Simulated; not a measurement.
# Errors in the atomisation enthalpy at 298 K

10 molecules with oxygen; the atomisation enthalpy at 298 K in kJ/mol, computed less measured. Shapes, held fixed at every level: PBE0-D4/def2-TZVP. Flexible molecules stand in one conformer, not always the lowest. Thermal terms are harmonic and unscaled (PBE0-D4/def2-TZVP); the spin-orbit lowering of the free atoms is taken from their spectra. Programs: an electronic-structure code. Measured values: Active Thermochemical Tables, CRC Handbook of Chemistry and Physics.

Levels: A = HF/def2-SVP; B = SPW92/def2-TZVPP; C = MP2/def2-SVP.

```
                     molecule  from tabulated heats      A     B     C
         CO (carbon monoxide)                  1077   -349  +164    +5
          CH2O2 (formic acid)                  2030   -694  +400   -53
    C2H3ClO (acetyl chloride)                  2700   -807  +480   -77
       C2H5O (ethoxy radical)                  2784   -722  +442  -127
  C2H6OS (dimethyl sulfoxide)                  3419  -1141  +565  -271
   C3H7NO (dimethylformamide)                  4591  -1333  +769  -165
        C3H8O (methoxyethane)                  4360  -1137  +639  -174
    C3H8O2 (dimethoxymethane)                  4742  -1344  +774  -186
C4H6O3 (SMILES CC(=O)OC(C)=O)                  5496  -1615  +990  -117
  C4H9NO (SMILES CC(C)C(N)=O)                  5834  -1623  +923  -207
```

Problem. Sum up the errors.

Solution. 
| level | kind | mean error | mean absolute error | worst case |
| --- | --- | --- | --- | --- |
| HF/def2-SVP | Hartree–Fock | -1076.5 | 1076.5 | C4H9NO |
| SPW92/def2-TZVPP | LDA | +614.6 | 614.6 | C4H6O3 |
| MP2/def2-SVP | perturbation theory | -137.2 | 138.2 | C2H6OS |

On this set MP2/def2-SVP has the smallest mean absolute error and HF/def2-SVP the largest. HF/def2-SVP is too low in 10 of 10; SPW92/def2-TZVPP is too high in 10 of 10; MP2/def2-SVP is too low in 9 of 10. Heats of the atoms come from ATcT where it has them. The levels differ in basis as well as in method. For HF/def2-SVP and SPW92/def2-TZVPP the error tends to grow with the atomisation enthalpy. Hartree–Fock lacks correlation and underbinds. Correlated wave functions converge slowly with the basis. Open shells run unrestricted. The set is small.

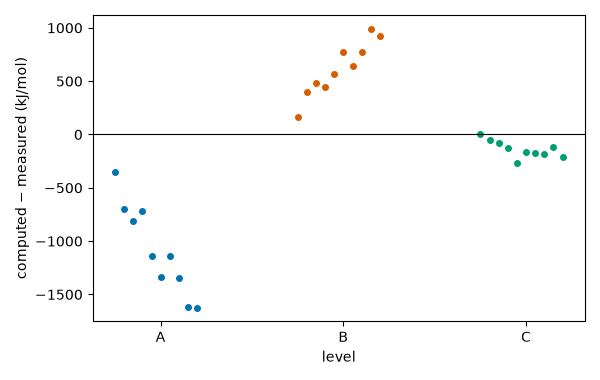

Errors of each level, one point a molecule.

Run times: 30 timed runs behind this (inputs of 2 to 15 atoms) took 0.15 s to 5.2 min of wall time each (median 3.8 s), on 2 to 4 threads of various AMD EPYC and Arm Neoverse processors (where recorded), plus one NVIDIA H100 GPU for 6 of the runs. Some hosts and some GPUs were shared with other jobs. The program was a development build.
